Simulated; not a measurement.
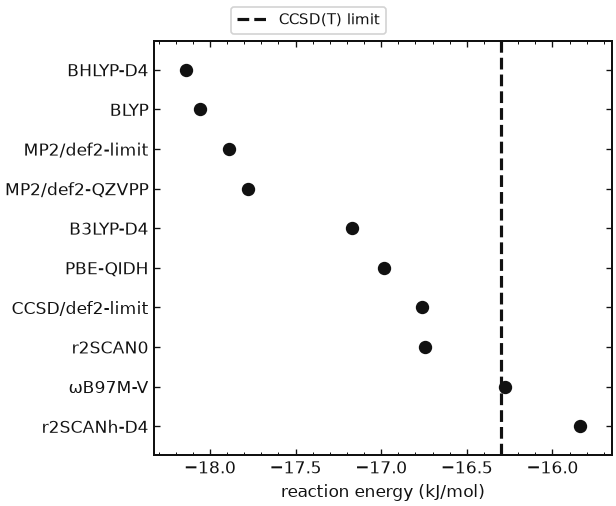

Electronic reaction energy of C₂H₁₀BNSi (CB(C)N[SiH3]) + AsNH₄ (N[AsH2]) → SiAsNH₆ ([SiH3]N[AsH2]) + C₂H₈BN (CB(C)N) (SMILES in brackets) at several levels (functionals in def2-TZVPP unless a basis is named), isolated molecules at PBE0-D4 triple-zeta geometries, minima by their frequencies, no zero-point or thermal terms. The line is frozen-core CCSD(T) at the basis limit (MP2 extrapolated from triple and quadruple zeta, plus CCSD(T) less MP2 in a smaller set). PBE-QIDH holds a correlation term that converges slowly with the basis, so part of the distance to the limit is basis error. No dispersion term is added to BLYP, PBE-QIDH and r2SCAN0. The distance of MP2/def2-QZVPP to the limit includes basis error.

What do zero-point energy and temperature add?

Answer. Zero-point change 0.0 kJ/mol; at 298.15 K and 1 bar the CCSD(T) limit plus thermal terms gives an enthalpy of reaction of −15.9 and a free energy of −16.5 kJ/mol (harmonic PBE0-D4 modes, ideal gas).

Give the values.

Answer.
```tsv
level	kJ/mol	less CCSD(T) limit
BHLYP-D4	−18.1	−1.8
BLYP	−18.1	−1.8
MP2/def2-limit	−17.9	−1.6
MP2/def2-QZVPP	−17.8	−1.5
B3LYP-D4	−17.2	−0.9
PBE-QIDH	−17.0	−0.7
CCSD/def2-limit	−16.8	−0.5
r2SCAN0	−16.7	−0.4
ωB97M-V	−16.3	0.0
r2SCANh-D4	−15.8	0.5
CCSD(T) limit	−16.3	0.0
```

Caveats: no scalar relativity up to krypton; outer-core shells are correlated without core-valence functions, which makes the correlated values less sure; one conformer of each flexible molecule.
